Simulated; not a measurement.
SiH₇O₃F: geometry relaxation (part 1 of 2)

The run: geometry relaxation of SiH₇O₃F. Method and program: RKS B3LYP/def2-SVP.

The input holds or restrains some coordinates. It belongs to a series of runs on one base structure; here: pulled along the bonds that form and break, towards end B.

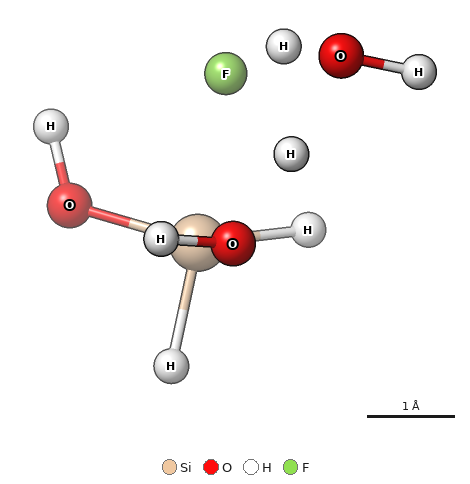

**Figure 1.** The structure as given in the input (ball-and-stick view, seen at a tilt). Bond lengths as drawn: H–O 0.95 to 0.96 Å, H–Si 1.45 to 1.46 Å and O–Si 1.61 Å.

Input:
```yaml
crystal:
  periodic: [false, false, false]
  atoms:
    - { symbol: Si, position_ang: [-1.0526, 0.2614, -0.6996] }
    - { symbol: O, position_ang: [-0.5401, -0.7937, 0.9989] }
    - { symbol: H, position_ang: [-0.5148, -0.4933, -1.8162] }
    - { symbol: H, position_ang: [-2.4394, -0.1521, -0.4882] }
    - { symbol: O, position_ang: [-1.348, 1.8369, -0.5405] }
    - { symbol: H, position_ang: [1.6052, 0.011, 0.0368] }
    - { symbol: F, position_ang: [0.8845, 0.7594, -0.571] }
    - { symbol: H, position_ang: [0.7176, -1.004, 1.0227] }
    - { symbol: O, position_ang: [1.9664, -0.966, 0.766] }
    - { symbol: H, position_ang: [-0.7472, -0.2484, 1.7545] }
    - { symbol: H, position_ang: [-0.6471, 2.482, -0.6231] }
    - { symbol: H, position_ang: [2.1155, -1.6931, 0.1598] }
basis:
  gaussian: { orbitals: def2-SVP }
hamiltonian:
  xc: b3lyp
relax:
  f_tol: 0.15
  max_steps: 25
  restrain:
    - { distance: [0, 6], at: 1.68, k: 30.0 }
    - { distance: [5, 8], at: 0.97, k: 30.0 }
    - { distance: [7, 1], at: 0.97, k: 30.0 }
    - { distance: [0, 1], at: 3.07, k: 30.0 }
    - { distance: [5, 6], at: 2.18, k: 30.0 }
    - { distance: [7, 8], at: 2.27, k: 30.0 }
```

Machine: 2 threads of Arm Neoverse V1, 24 GiB of memory available, shared host.

Launched with:
```bash
dft run input.yaml --threads 2 --pin off --max-ram 3072MiB --backend cpu --events-out ev --progress --plain --runs-dir out
```

What the program printed:
```
The last accepted step is kept in [file] (removed where the run ends without a failure and the disk answers)
Engine: dft, aarch64-unknown-linux-gnu
Functional definition: B3LYP
  parameter a0 = 0.2
  parameter ax = 0.72
  parameter ac = 0.81
  exchange = (1 - a0 - ax)*slater_x + ax*b88_x + a0*exact_x
  correlation = (1 - ac)*vwn_rpa_c + ac*lyp_c
1122 factors; integrals over basis functions are off by at most 5.0e-4 eV
mean field evaluation 1: about -16831.8449 eV, gradient 7.9e1 eV
mean field evaluation 2: about -16817.1672 eV, gradient 1.2e2 eV
mean field evaluation 4: about -16842.2314 eV, gradient 4.9e0 eV
mean field evaluation 8: about -16842.2721 eV, gradient 9.1e-2 eV
mean field -16842.27207032 eV, -618.9420824822 hartree, gradient 4.2e-5 eV, S^2 0.000000; 0 other end points of the search recorded, 0 dependent functions left out
the calculation of the forces begins
reference -16842.27231262 eV, -618.9420913868 hartree; 27, 27 occupied and 82, 82 virtual orbitals, 1122 factors
relax step   1: F+E_penalty+E_count = -16842.27207032 eV  Δ(F+E_penalty+E_count) = +0.000e0 eV  max|allowed force component| = 2.143e0 eV/Å  E_restraint = 48.64779768 eV  max|allowed force component, restraints' pulls added| = 3.811e1 eV/Å  Δτ_max = 0.0000 Å  (25 SCF iters, accepted)
  distance Si 0 - F 6 = 2.0042 Å
  distance H 5 - O 8 = 1.2715 Å
  distance H 7 - O 1 = 1.2754 Å
  distance Si 0 - O 1 = 2.0642 Å
  distance H 5 - F 6 = 1.2037 Å
  distance H 7 - O 8 = 1.2755 Å
these checks for a lower state are left out or cut short: starts, cluster_reference, orbital_swaps, neighbouring_geometries, increment
1122 factors; integrals over basis functions are off by at most 4.4e-4 eV
mean field evaluation 16: about -16839.8451 eV, gradient 2.5e1 eV
mean field -16842.11091581 eV, -618.9361601633 hartree, gradient 8.4e-6 eV, S^2 0.000000; 0 other end points of the search recorded, 0 dependent functions left out
[... from here on the field's lines of each further geometry are left out, up to the last ...]
relax step   2: F+E_penalty+E_count = -16842.11091581 eV  Δ(F+E_penalty+E_count) = +1.612e-1 eV  max|allowed force component| = 2.431e0 eV/Å  E_restraint = 20.39573602 eV  max|allowed force component, restraints' pulls added| = 2.388e1 eV/Å  Δτ_max = 0.1947 Å  (33 SCF iters, accepted)
relax step   3: F+E_penalty+E_count = -16841.70735473 eV  Δ(F+E_penalty+E_count) = +4.036e-1 eV  max|allowed force component| = 5.833e0 eV/Å  E_restraint = 4.95044672 eV  max|allowed force component, restraints' pulls added| = 1.080e1 eV/Å  Δτ_max = 0.1947 Å  (30 SCF iters, accepted)
relax step   4: F+E_penalty+E_count = -16841.82415354 eV  Δ(F+E_penalty+E_count) = -1.168e-1 eV  max|allowed force component| = 2.156e0 eV/Å  E_restraint = 0.35841012 eV  max|allowed force component, restraints' pulls added| = 2.818e0 eV/Å  Δτ_max = 0.1950 Å  (27 SCF iters, accepted)
relax step   5: F+E_penalty+E_count = -16842.40356608 eV  Δ(F+E_penalty+E_count) = -5.794e-1 eV  max|allowed force component| = 8.805e-1 eV/Å  E_restraint = 0.01066648 eV  max|allowed force component, restraints' pulls added| = 7.217e-1 eV/Å  Δτ_max = 0.1947 Å  (28 SCF iters, accepted)
relax step   6: F+E_penalty+E_count = -16842.85736333 eV  Δ(F+E_penalty+E_count) = -4.538e-1 eV  max|allowed force component| = 8.546e-1 eV/Å  E_restraint = 0.00393625 eV  max|allowed force component, restraints' pulls added| = 9.318e-1 eV/Å  Δτ_max = 0.2000 Å  (28 SCF iters, accepted)
relax step   7: F+E_penalty+E_count = -16843.20682336 eV  Δ(F+E_penalty+E_count) = -3.495e-1 eV  max|allowed force component| = 7.273e-1 eV/Å  E_restraint = 0.00895064 eV  max|allowed force component, restraints' pulls added| = 9.833e-1 eV/Å  Δτ_max = 0.1928 Å  (28 SCF iters, accepted)
relax step   8: F+E_penalty+E_count = -16843.34294697 eV  Δ(F+E_penalty+E_count) = -1.361e-1 eV  max|allowed force component| = 4.660e-1 eV/Å  E_restraint = 0.00267180 eV  max|allowed force component, restraints' pulls added| = 5.064e-1 eV/Å  Δτ_max = 0.1999 Å  (27 SCF iters, accepted)
relax step   9: F+E_penalty+E_count = -16843.40790991 eV  Δ(F+E_penalty+E_count) = -6.496e-2 eV  max|allowed force component| = 6.468e-1 eV/Å  E_restraint = 0.00732840 eV  max|allowed force component, restraints' pulls added| = 6.468e-1 eV/Å  Δτ_max = 0.1939 Å  (25 SCF iters, accepted)
relax step  10: F+E_penalty+E_count = -16843.46077808 eV  Δ(F+E_penalty+E_count) = -5.287e-2 eV  max|allowed force component| = 5.258e-1 eV/Å  E_restraint = 0.00351345 eV  max|allowed force component, restraints' pulls added| = 5.258e-1 eV/Å  Δτ_max = 0.1999 Å  (27 SCF iters, accepted)
relax step  11: F+E_penalty+E_count = -16843.50435613 eV  Δ(F+E_penalty+E_count) = -4.358e-2 eV  max|allowed force component| = 5.785e-1 eV/Å  E_restraint = 0.00321239 eV  max|allowed force component, restraints' pulls added| = 5.093e-1 eV/Å  Δτ_max = 0.1950 Å  (26 SCF iters, accepted)
relax step  12: F+E_penalty+E_count = -16843.53580486 eV  Δ(F+E_penalty+E_count) = -3.145e-2 eV  max|allowed force component| = 6.040e-1 eV/Å  E_restraint = 0.00475731 eV  max|allowed force component, restraints' pulls added| = 7.749e-1 eV/Å  Δτ_max = 0.1950 Å  (27 SCF iters, accepted)
relax step  13: F+E_penalty+E_count = -16843.52507344 eV  Δ(F+E_penalty+E_count) = +1.073e-2 eV  max|allowed force component| = 1.267e0 eV/Å  E_restraint = 0.01019456 eV  max|allowed force component, restraints' pulls added| = 1.371e0 eV/Å  Δτ_max = 0.1931 Å  (28 SCF iters, rejected (line search))
relax step  14: F+E_penalty+E_count = -16843.57312308 eV  Δ(F+E_penalty+E_count) = -3.732e-2 eV  max|allowed force component| = 3.689e-1 eV/Å  E_restraint = 0.00416523 eV  max|allowed force component, restraints' pulls added| = 3.530e-1 eV/Å  Δτ_max = 0.0965 Å  (24 SCF iters, accepted)
relax step  15: F+E_penalty+E_count = -16843.59221420 eV  Δ(F+E_penalty+E_count) = -1.909e-2 eV  max|allowed force component| = 3.895e-1 eV/Å  E_restraint = 0.00476585 eV  max|allowed force component, restraints' pulls added| = 2.567e-1 eV/Å  Δτ_max = 0.1000 Å  (28 SCF iters, accepted)
relax step  16: F+E_penalty+E_count = -16843.60571684 eV  Δ(F+E_penalty+E_count) = -1.350e-2 eV  max|allowed force component| = 5.365e-1 eV/Å  E_restraint = 0.00572071 eV  max|allowed force component, restraints' pulls added| = 1.992e-1 eV/Å  Δτ_max = 0.1499 Å  (25 SCF iters, accepted)
relax step  17: F+E_penalty+E_count = -16843.61708814 eV  Δ(F+E_penalty+E_count) = -1.137e-2 eV  max|allowed force component| = 4.124e-1 eV/Å  E_restraint = 0.00570434 eV  max|allowed force component, restraints' pulls added| = 1.909e-1 eV/Å  Δτ_max = 0.2000 Å  (27 SCF iters, accepted)
the calculation of the forces begins
reference -16843.62235551 eV, -618.9917045476 hartree; 27, 27 occupied and 82, 82 virtual orbitals, 1123 factors
relax step  18: F+E_penalty+E_count = -16843.62210244 eV  Δ(F+E_penalty+E_count) = -5.014e-3 eV  max|allowed force component| = 4.715e-1 eV/Å  E_restraint = 0.00664365 eV  max|allowed force component, restraints' pulls added| = 6.940e-2 eV/Å  Δτ_max = 0.1058 Å  (24 SCF iters, accepted)
```

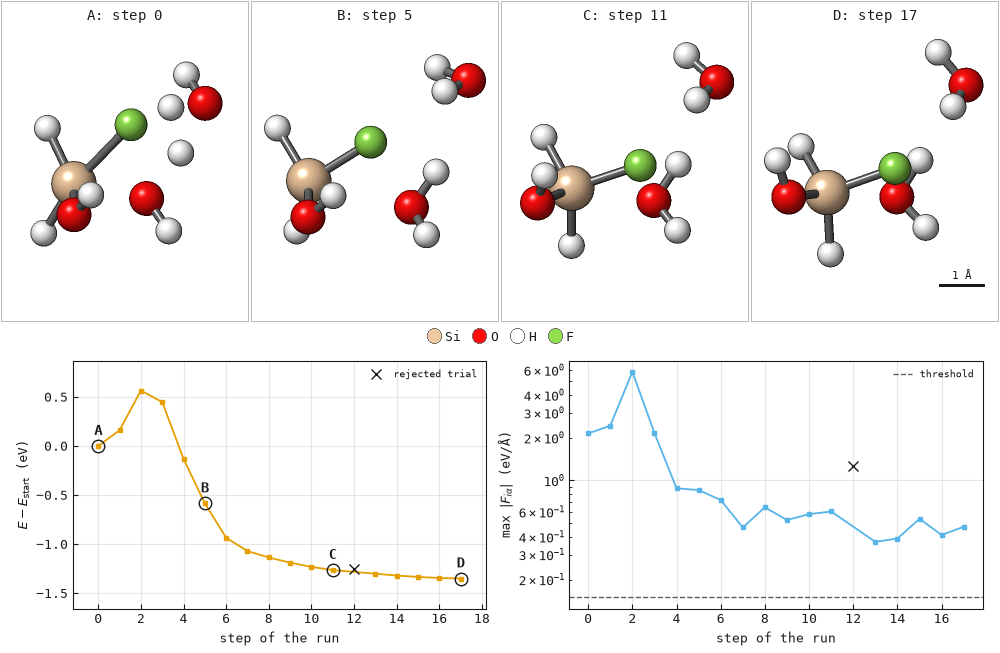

**Figure 2.** Frames of the restrained relaxation (ball-and-stick view, seen at a tilt) above the curves, on which the letters mark them (the first geometry is step 0 here and step 1 in the log).

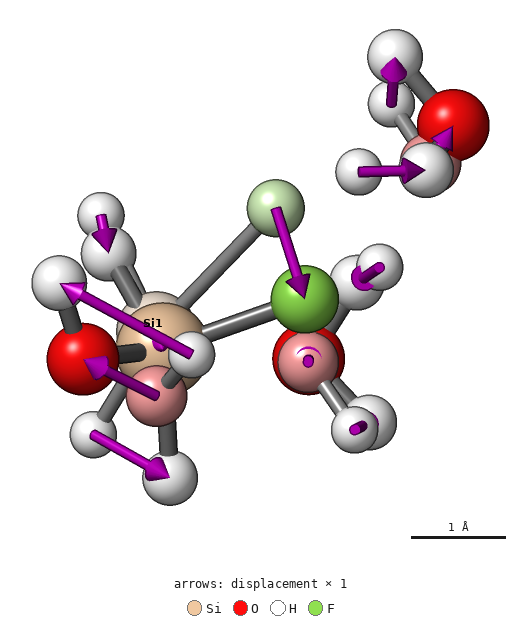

**Figure 3.** Start (faint) and end (solid) with the displacements as pink arrows, at true length (ball-and-stick view, seen at a tilt). The two geometries are laid on each other by the best rigid fit. H11 moves most after the best rigid fit: 1.63 Å. By element the largest moves are H 1.63 Å, F 1.04 Å, O 1.03 Å, Si 0.60 Å. Among the contacts that change: Si1–F7 2.004 → 1.662 Å, O2–H8 1.275 → 0.971 Å, H6–O9 1.272 → 0.970 Å, Si1–O5 1.611 → 1.656 Å. New bonds form: H6–O9 (1.27 → 0.97 Å), O2–H8 (1.28 → 0.97 Å). Among the angles that change: H4–Si1–F7 167.8° → 109.5°, H3–Si1–F7 79.7° → 105.8°, O5–Si1–F7 85.9° → 107.4°. After 17 geometry steps the energy has fallen by 1.350 eV. Largest force component: 2.1 eV/Å at the start, 0.47 eV/Å at the end. The line search rejected the trial step at point 12 (counted from 0) and went back. (Atoms are counted from 1 in the order of the input.)

```
  distance Si 0 - F 6 = 1.6618 Å
  distance H 5 - O 8 = 0.9699 Å
  distance H 7 - O 1 = 0.9707 Å
  distance Si 0 - O 1 = 3.0659 Å
  distance H 5 - F 6 = 2.1755 Å
  distance H 7 - O 8 = 2.2614 Å
1123 factors; integrals over basis functions are off by at most 7.8e-4 eV
mean field -16843.62210244 eV, -618.9916952476 hartree, gradient 8.3e-5 eV, S^2 0.000000; 1 other end points of the search recorded, 0 dependent functions left out
the calculation of the forces begins
reference -16843.62235551 eV, -618.9917045476 hartree; 27, 27 occupied and 82, 82 virtual orbitals, 1123 factors
Total energy: -16843.62235551 eV, -618.9917045476 hartree
Atom 0 at    -1.069653     0.855459    -0.621877 Å, force     0.471470    -0.011674     0.282935 eV/Å
Atom 1 at    -0.652820    -1.610131     1.152129 Å, force    -0.023494     0.118670    -0.072205 eV/Å
Atom 2 at    -0.787133    -0.289030    -1.520402 Å, force    -0.027942     0.001762     0.008710 eV/Å
Atom 3 at    -2.174573     0.710002     0.337418 Å, force    -0.012307     0.007947    -0.001109 eV/Å
Atom 4 at    -1.423563     2.217602    -1.495450 Å, force    -0.039992    -0.015229     0.022407 eV/Å
Atom 5 at     2.025342    -0.173331     0.610509 Å, force    -0.081339     0.079694    -0.023158 eV/Å
Atom 6 at     0.345050     1.146087     0.200175 Å, force    -0.289842    -0.182479    -0.195613 eV/Å
Atom 7 at     0.307924    -1.722693     1.070807 Å, force     0.270669     0.062605    -0.056311 eV/Å
Atom 8 at     2.434776    -1.047543     0.704104 Å, force    -0.263319    -0.070549     0.045939 eV/Å
Atom 9 at    -0.746545    -1.208355     2.027090 Å, force    -0.009990    -0.004576     0.001985 eV/Å
Atom 10 at    -0.870631     2.433115    -2.254689 Å, force     0.015853     0.004822    -0.019921 eV/Å
Atom 11 at     2.611825    -1.311083    -0.209714 Å, force    -0.009766     0.009007     0.006341 eV/Å
Dipole moment:     0.179400     0.131868    -0.379284 e Å
```

Trajectory as extended XYZ (Å, eV, eV/Å), 18 frames, from step=1 to step=18:
```
12
Properties=species:S:1:pos:R:3:forces:R:3 step=1 energy=-16842.27207
Si   -1.0526    0.2614   -0.6996    0.9774  -2.0551   2.0582
O    -0.5401   -0.7937    0.9989    1.0221   0.3608  -2.1431
H    -0.5148   -0.4933   -1.8162   -0.0029  -0.3076  -0.6184
H    -2.4394   -0.1521   -0.4882   -0.4824  -0.3597  -0.0252
O    -1.3480    1.8369   -0.5405   -0.5369   1.4470   0.0266
H     1.6052    0.0110    0.0368    0.1655  -1.1130   0.6425
F     0.8845    0.7594   -0.5710    0.3368  -0.1536   0.3930
H     0.7176   -1.0040    1.0227    0.1318   0.1454  -0.2162
O     1.9664   -0.9660    0.7660   -1.9536   1.8862  -0.3808
H    -0.7472   -0.2484    1.7545   -0.2677   0.3761   0.6628
H    -0.6471    2.4820   -0.6231    0.5048   0.1801  -0.0301
H     2.1155   -1.6931    0.1598    0.1051  -0.4067  -0.3694
12
Properties=species:S:1:pos:R:3:forces:R:3 step=2 energy=-16842.11092
Si   -1.0606    0.3347   -0.8349    1.5169  -1.2660   1.8997
O    -0.5043   -0.9132    1.1484    1.2364  -0.0561  -1.9003
H    -0.5091   -0.4975   -1.8483   -0.0504  -0.7117  -1.3498
H    -2.4366   -0.1517   -0.4960    0.2602  -0.1559   0.0158
O    -1.3571    1.8793   -0.5508   -1.7198   1.7484  -0.0106
H     1.7021   -0.1007    0.1185    1.3112  -2.2366   1.1999
F     0.7430    0.8316   -0.6448   -0.5000  -0.7694   0.4669
H     0.5582   -1.0094    1.0768   -1.4637   0.4048   0.7010
O     2.1208   -0.9305    0.7220   -1.7334   2.4308  -1.1241
H    -0.7465   -0.2389    1.7857    0.2754   0.2448   0.5621
H    -0.6397    2.4989   -0.6222    0.7484   0.3845  -0.0563
H     2.1297   -1.7025    0.1456    0.1187  -0.0175  -0.4042
12
Properties=species:S:1:pos:R:3:forces:R:3 step=3 energy=-16841.70735
Si   -1.0594    0.4190   -0.9594    0.4813  -1.7741   1.8768
O    -0.4881   -1.0121    1.2749   -5.8325   0.3109  -0.1061
H    -0.5105   -0.5093   -1.8759   -0.1009  -0.8718  -1.7644
H    -2.4208   -0.1510   -0.4957    0.9056   0.1315  -0.2340
O    -1.3857    1.9163   -0.5537   -2.0580   2.9372  -0.0394
H     1.8404   -0.2120    0.1983   -0.8488   1.7466  -1.4514
F     0.6037    0.8952   -0.7177    0.4990  -1.0604   0.5250
H     0.3959   -1.0305    1.1473    5.4694   0.1798  -0.1636
O     2.2685   -0.8930    0.6723    0.6351  -2.1553   1.0892
H    -0.7392   -0.2328    1.7924    0.4326  -0.1788   0.1161
H    -0.6337    2.5099   -0.6209    0.2242   0.2183   0.0193
H     2.1289   -1.6997    0.1383    0.1930   0.5161   0.1324
```

Run time: the B3LYP/def2-SVP relaxation behind this (12 atoms in its input) took 47 s of wall time on 2 threads of Arm Neoverse V1. The machine was shared, so the time is rough. The program was a development build.
